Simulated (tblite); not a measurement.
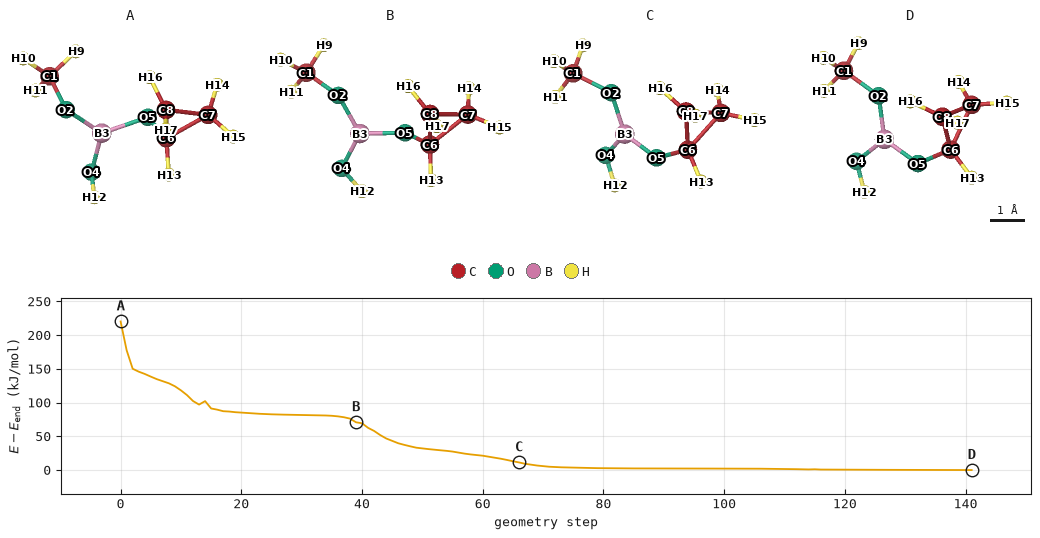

Frames of a relaxation of C$_{4}$H$_{9}$BO$_{3}$, marked on the history of the run. Style: ball-and-stick. Shown at a tilt.

All numbers below come from GFN2-xTB geometry optimisation, gas phase (tblite). 

Q: What happens along the run?

A: After 141 geometry steps the energy has fallen by 220.3 kJ/mol. O5 moves most after the best rigid fit: 1.53 Å. By element the largest moves are O 1.53 Å, H 1.23 Å, C 0.63 Å, B 0.23 Å. Near-neighbour distances that change, for instance: B3–O5 1.480 → 1.362 Å, B3–O4 1.452 → 1.368 Å, C7–H14 1.112 → 1.077 Å, O4–H12 0.986 → 0.956 Å. Among the angles between lasting bonds that change: B3–O5–C6 106.8° → 128.3°, C1–O2–B3 107.4° → 122.5°, O5–C6–H13 120.5° → 108.2°. Groups turn about O5–C6 by about 125°, O2–B3 by about 90°, B3–O4 by about 90°. From step 0 to 39: H12 moves most (0.69 Å), energy −149.5 kJ/mol. From step 39 to 66: O5 moves most (0.86 Å), energy −59.5 kJ/mol. From step 66 to 141: H atoms move most (0.62 Å), energy −11.3 kJ/mol.

```
step  E − E(0), kJ/mol
   0              0.00
   1            -42.69
   2            -70.11
   3            -74.44
   4            -77.80
   5            -81.78
   6            -85.55
   7            -88.69
   8            -91.70
   9            -96.12
  10           -102.17
  17           -133.06
  24           -137.32
  31           -138.77
  38           -144.03
  44           -173.49
  51           -189.25
  58           -197.15
  65           -207.29
  72           -215.88
  79           -217.49
  86           -217.93
  93           -218.10
 100           -218.15
 107           -218.41
 113           -219.21
 120           -219.81
 127           -219.99
 134           -220.28
 141           -220.32
```

The GFN2-xTB geometry optimisation behind this (17 atoms in its input) took 0.83 s of wall time on one thread of Arm Neoverse V1, with a peak memory of 0.18 GiB. The host was shared with other jobs.
